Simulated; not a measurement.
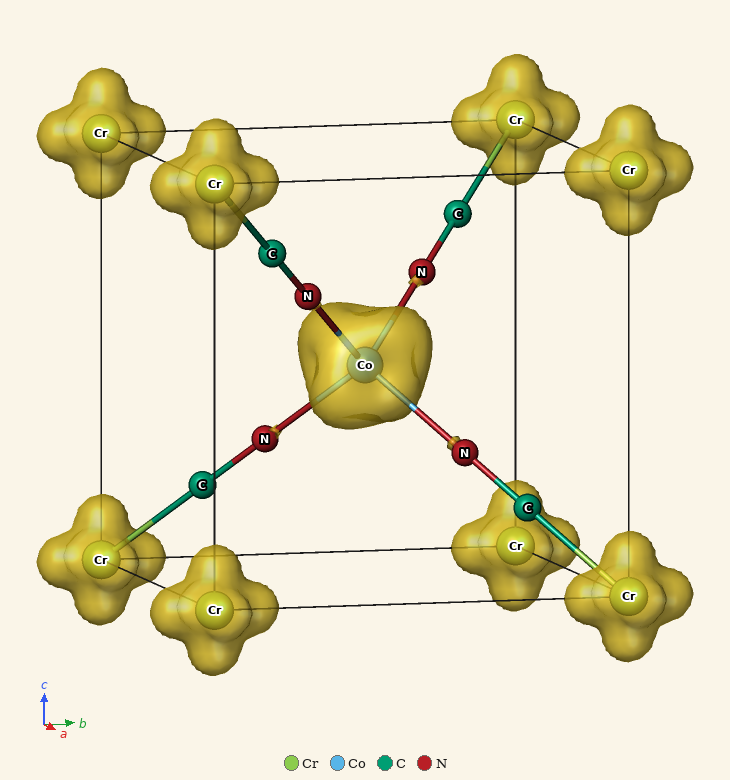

Figure. CrCoC$_{4}$N$_{4}$. Isosurface of the spin density at +0.1 e/Å³ (yellow), seen slightly off an axis. Sticks mark near contacts.

Space group P-43m; a structure generated by program, which may or may not match a known phase; spin-polarised.

Method: DFT PBE, scalar-relativistic, plane waves, PAW.

The density is the valence pseudo-density of a PAW calculation; it isn't the true density close to the nuclei.

```xyz
10
Lattice="5.7452 0.0000 0.0000 0.0000 5.7452 0.0000 0.0000 0.0000 5.7452" Properties=species:S:1:pos:R:3 pbc="T T T"
Cr    0.0000    0.0000    0.0000
Co    2.8726    2.8726    2.8726
C     1.1024    1.1024    1.1024
C     1.1024    4.6428    4.6428
C     4.6428    1.1024    4.6428
C     4.6428    4.6428    1.1024
N     1.7840    1.7840    1.7840
N     1.7840    3.9611    3.9611
N     3.9611    1.7840    3.9611
N     3.9611    3.9611    1.7840
```

### Where is the spin, and how is it ordered?

The largest spin moments sit on Co: +2.1 μB in one cell of 10 atoms, with smaller moments on other sites: Cr (up to +0.39 μB): parallel main moments (a ferromagnetic arrangement) in this solution. The cell of the calculation (10 atoms) carries 3.0 μB of net spin moment.

Timing: the PBE cell relaxation behind this (10 atoms in its input) needed 8 min of wall time on one thread of Intel Xeon at 2.5 GHz (Skylake/Cascade Lake), with a peak memory of 0.76 GiB. Launch command: `dft run input.yaml --threads 1 --pin off --max-ram 2560MiB --backend cpu --events-out ev --progress --plain --runs-dir out`. The host was shared, and the program was a development build.
